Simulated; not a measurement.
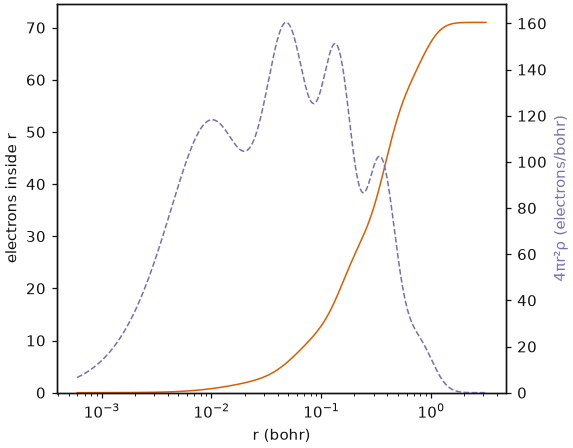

Po¹³⁺ (Z = 84, 71 electrons) in the configuration [Xe] 4f14 5d3 (high spin). All numbers are computed, not measured: scalar-relativistic Kohn-Sham, BLYP, spin-polarised, spherical densities, finite nucleus (the in-house radial solver).

The plot shows the number of electrons inside radius r (solid) and the radial density 4πr²ρ (dashed).

Q: Read the plot.

Answer: The count levels off at 71 electrons. Half of them lie within 0.301 bohr, 90 % within 0.821 bohr and 99 % within 1.37 bohr. The radial density has minima at 0.0199, 0.0852 and 0.241 bohr, where the count stands at 1.9, 10.9 and 30.0; these part the shells that the density resolves.

The run behind this needed 0.29 s of wall time on one thread (processor not recorded).
